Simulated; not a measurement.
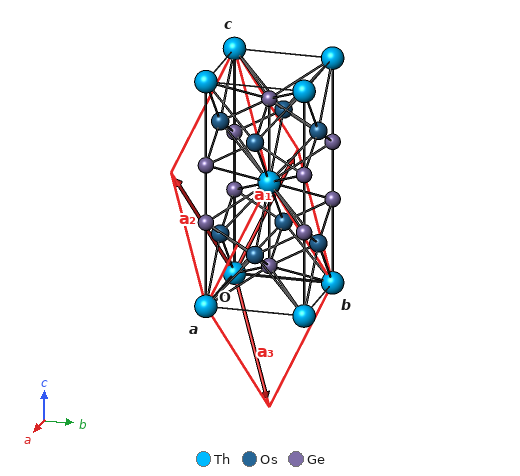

For ThGe2Os2, the end point of a relaxation at fixed volume with DFT PBEsol, scalar-relativistic, plane waves, PAW: the conventional cell (thin) and a primitive cell (coloured, vectors a₁, a₂, a₃). Geometry calculated from the standardised cell; symmetry tolerance 0.002 Å.

a = 4.257 Å, b = 4.257 Å, c = 9.945 Å, α = 90.00°, β = 90.00°, γ = 90.00°.

> What is the centring, and how are the primitive vectors built?

I, body-centred tetragonal, with lattice points at (0, 0, 0), (1/2, 1/2, 1/2). a₁ = −1/2 a + 1/2 b + 1/2 c; a₂ = 1/2 a − 1/2 b + 1/2 c; a₃ = 1/2 a + 1/2 b − 1/2 c.

> Give the primitive cell's size and content.

Edges 5.813, 5.813, 5.813 Å; angles 137.04°, 137.04°, 62.37°; volume 90.11 Å³, 1/2 of the conventional cell; 5 of its 10 atoms.

Cost: a run of the PBEsol fixed-volume relaxation behind this (5 atoms in its input) took 18 s of wall time on 4 threads of Intel Xeon Platinum 8488C (Sapphire Rapids). The host was shared, and the program was a development build.
